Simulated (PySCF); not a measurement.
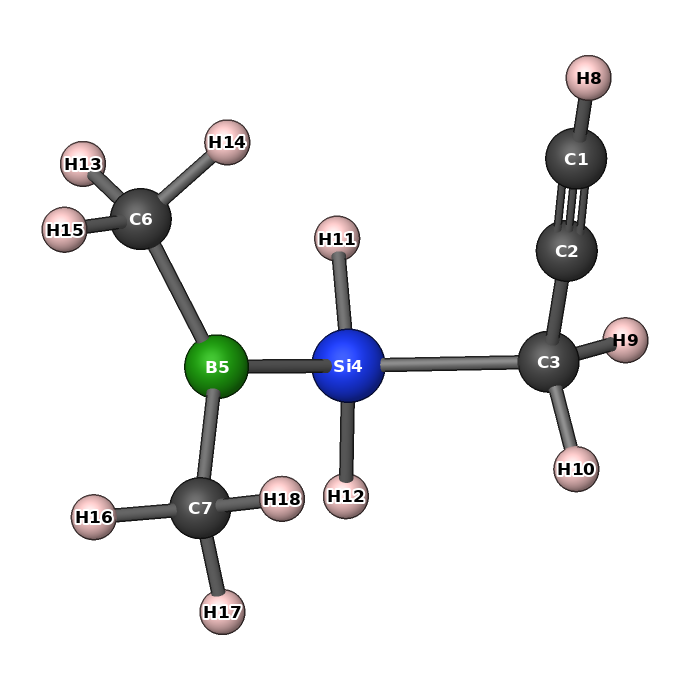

The questions are on IAO charges. The geometry was computed by an optimisation with GFN2-xTB. No frequency run is at hand to confirm it as a minimum. Level of theory: PBE0/pcSseg-1, gas phase (PySCF 2.14.0).

Give the IAO charges atom by atom.

```tsv
atom	value (e)
C1	−0.28
C2	−0.02
C3	−0.53
Si4	0.60
B5	0.09
C6	−0.56
C7	−0.56
H8	0.20
H9	0.18
H10	0.17
H11	−0.12
H12	−0.12
H13	0.16
H14	0.18
H15	0.14
H16	0.15
H17	0.15
H18	0.18
```

The geometry is semi-empirical. Around B, Si such bond lengths and angles can be off by a tenth of an ångström or more and by several degrees, and values that hang on the shape move with them.

Cost: the PBE0/pcSseg-1 NMR shielding run behind this (18 atoms in its input) needed 20 s on one thread of Arm Neoverse V2, with a peak memory of 0.82 GiB. The host was shared, so the time is rough.
